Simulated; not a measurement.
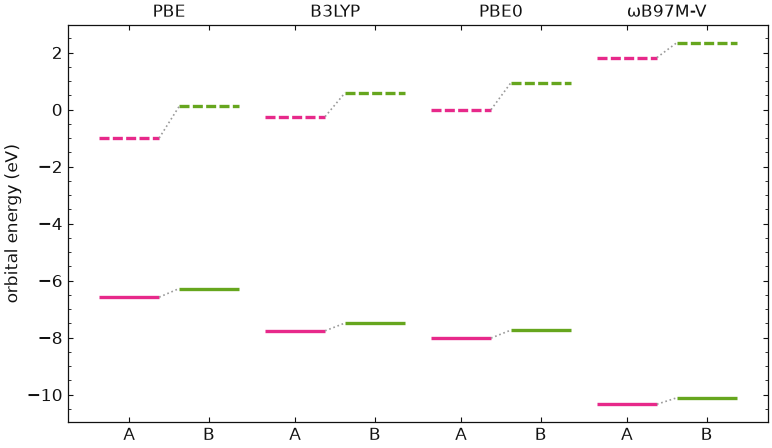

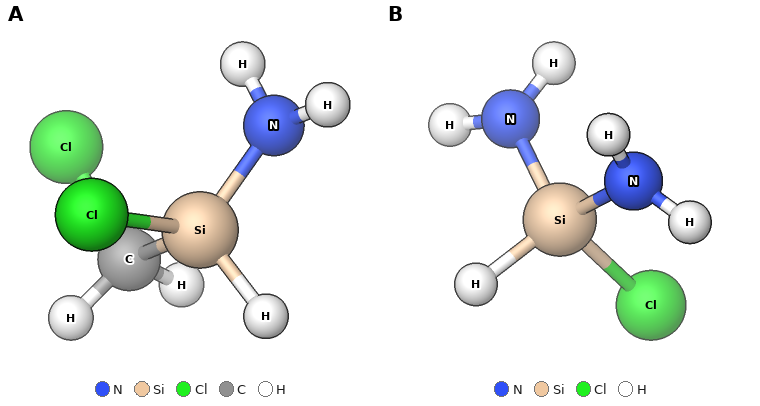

One change: A, CH₅Cl₂NSi (SMILES N[Si@@H](Cl)CCl), becomes B, SiN₂H₅Cl (SMILES N[SiH](N)Cl). CH₂Cl (bound through C) on Si is replaced by NH₂. HOMO (solid) and LUMO (dashed) computed in def2-TZVPP at PBE0-D4/def2-TZVP geometries, both minima by their frequencies, gas phase. Empty levels above zero depend strongly on the basis.

What does the change do to HOMO and LUMO?

Answer. PBE: the HOMO rises by 0.30 eV, the LUMO rises by 1.11 eV, and the separation goes from 5.58 to 6.39 eV. B3LYP: the HOMO rises by 0.27 eV, the LUMO rises by 0.84 eV, and the separation goes from 7.51 to 8.07 eV. PBE0: the HOMO rises by 0.28 eV, the LUMO rises by 0.95 eV, and the separation goes from 8.01 to 8.68 eV. ωB97M-V: the HOMO rises by 0.23 eV, the LUMO rises by 0.52 eV, and the separation goes from 12.16 to 12.45 eV.

Do the functionals agree on the effect?

Answer. They agree on the direction for both levels; the HOMO shift lies between 0.23 and 0.30 eV and the LUMO shift between 0.52 and 1.11 eV, while the separations themselves differ by up to 6.6 eV between functionals.

Note: one conformer of each flexible molecule.
